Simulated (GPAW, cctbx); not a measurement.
# Convergence of structure factors with the k-point mesh: CuAu₃

CuAu₃ (space group Pm3̄m, No. 221), with a = 4.070 Å. Three structure factors of the conventional cell, by PBE in GPAW, with meshes from 2 × 2 × 2 to 6 × 6 × 6 at a cutoff of 450 eV. The geometry is the one relaxed with PBE.

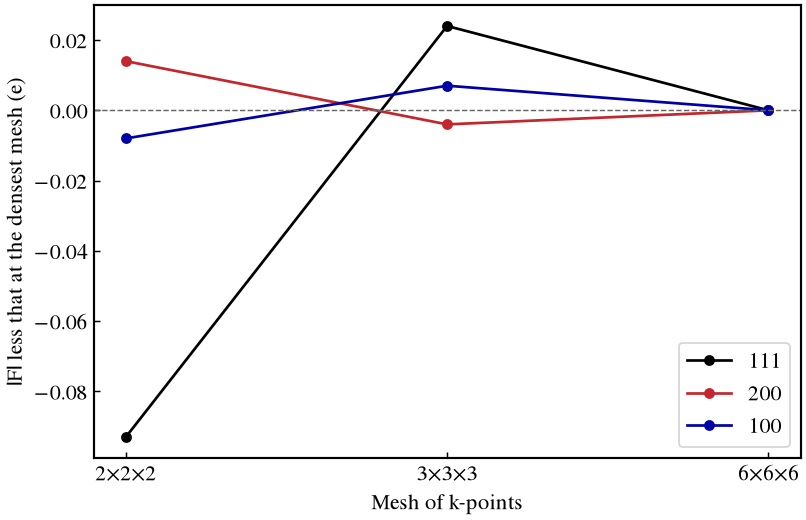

At 2 × 2 × 2 the worst of the three is off by 0.093 e from the last run. At 3 × 3 × 3, the last step before it, the difference is 0.024 e at most. Bonding changes these structure factors by 0.61, 0.50 and 0.05 e.

Values given without a source come from calculations.

Measured cost of the runs behind these results (CuAu3), on shared hosts:

| program | run | level | atoms | k-mesh | cutoff | hardware | runs | wall time |
| --- | --- | --- | --- | --- | --- | --- | --- | --- |
| GPAW | SCF and density | PBE | 4 | 6×6×6 | 450 eV | 4 MPI ranks of Arm Neoverse N1 | 1 | 14 s |
| cctbx | structure factors | – | – | – | – | 1 thread of Arm Neoverse N1 | 2 | 0.43 to 0.48 s each |
| GPAW | SCF and density | PBE | 4 | 2×2×2 | 450 eV | 4 MPI ranks of Arm Neoverse N1 | 1 | 10 s |
| GPAW | SCF and density | PBE | 4 | 3×3×3 | 450 eV | 4 MPI ranks of Arm Neoverse N1 | 1 | 9.7 s |

Each time is that of one step. Some steps read the files of earlier runs, which need not all be listed here.
